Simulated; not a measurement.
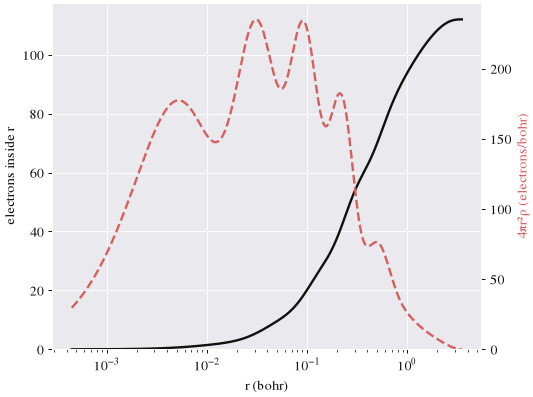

System: the neutral copernicium atom, configuration [Rn] 5f14 6d10 7s2. It sits in a hard spherical wall of radius 3.5 bohr. Method: scalar-relativistic Kohn-Sham, PBE, spin-polarised, spherical densities, finite nucleus; computed with the in-house radial solver.

```
Z 112
configuration [Rn] 5f14 6d10 7s2 7p0 6f0 7d0
relativity scalar-relativistic
functional pbe,pbe
spin polarised
nucleus finite rms 6.0716 fm
wall 3.5 bohr
c 137.035999084
```

The plot shows the number of electrons inside radius r (solid) and the radial density 4πr²ρ (dashed).

What does the plot show?

Answer. The count levels off at 112 electrons. Half of them lie within 0.321 bohr, 90 % within 1.33 bohr and 99 % within 2.49 bohr. The radial density has minima at 0.0122, 0.0551, 0.155 and 0.404 bohr, where the count stands at 1.8, 10.5, 30.3 and 62.7; these part the shells that the density resolves.

Run time: the run behind this took 0.25 s of wall time on one thread (processor not recorded).
